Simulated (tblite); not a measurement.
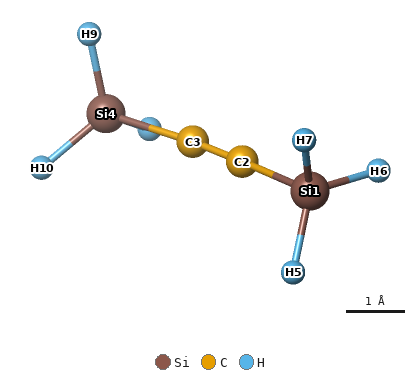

Fig. 1: The structure (ball-and-stick view, seen at a tilt; atoms are numbered from 1 in the order of the input).

C2H6Si2 (charge +1): frequency calculation

The run: frequency calculation of C2H6Si2, charge +1, multiplicity 2. Method and program: GFN2-xTB harmonic vibrations, gas phase (tblite 0.8.0).

**Input file**
```
{"job": {"kind": "ir", "xc": "GFN2-xTB", "basis": "xTB"}, "charge": 1, "multiplicity": 2}
Si     2.452983    -0.395128     0.284324
C      0.590807    -0.137783     0.079848
C     -0.597320     0.081344     0.093975
Si    -2.436913     0.428131     0.358035
H      2.584494    -1.666149     0.985400
H      2.642072    -0.367314    -1.192724
H      3.105877     0.746665     0.915784
H     -2.773739    -0.204762    -0.946217
H     -2.521441     1.877124     0.496524
H     -3.009623    -0.338816     1.459841
```

The first line tells a small driver script what to run in tblite; the rest is the geometry in Å.

Machine: 1 CPU thread, shared host.

Launch command:
```bash
OMP_NUM_THREADS=1 python <driver script> task.json out
```

**The program's output**
```
mode    cm-1     km/mol
  1      19.2      1.56
  2      86.2     20.51
  3     107.3      7.89
  4     196.5     72.44
  5     244.7      3.57
  6     263.0      0.51
  7     287.1      7.17
  8     365.5      0.15
  9     393.9    267.34
 10     488.2     77.52
 11     567.5      4.39
 12     590.4    256.65
 13     671.1     11.27
 14     681.8    474.82
 15     732.7     78.19
 16     743.2    115.46
 17     752.1     47.23
 18    2004.4     28.24
 19    2020.9    347.49
 20    2092.0     80.98
 21    2310.1    106.91
 22    2316.7     68.91
 23    2332.5    116.34
 24    2339.2    116.59
ZPE 135.216  H(298)-E 161.206  G(298)-E 50.748 kJ/mol  S 370.48 J/(mol K)
```

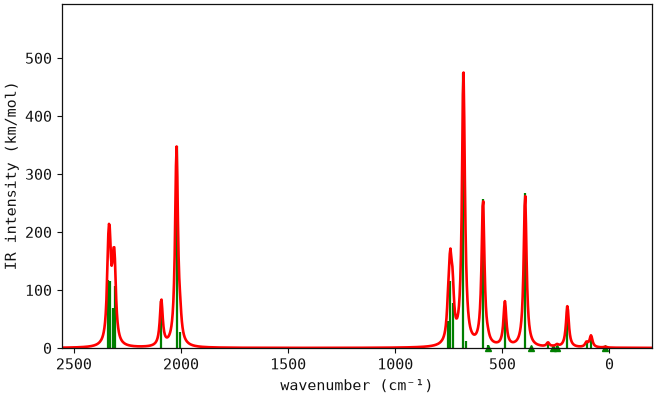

Fig. 2: Harmonic infrared spectrum, unscaled: sticks (degenerate modes added up, dark ones marked on the axis) with a Lorentzian envelope of 16 cm⁻¹ full width, scaled to the tallest stick. 24 modes from 19 to 2339 cm⁻¹, none imaginary. The strongest line is at 682 cm⁻¹ (475 km/mol).

**Key numbers**

| quantity | value |
| --- | --- |
| outcome | converged |
| total energy | −278.4557 eV |
| zero-point energy | 32.3170 kcal/mol |
| peak memory | 0.38 GiB |

Run time: the GFN2-xTB harmonic vibrations run behind this (10 atoms in its input) needed 0.4 s of wall time on one thread of Intel Xeon Platinum 8259CL. The machine was shared with other jobs, which can slow a run.
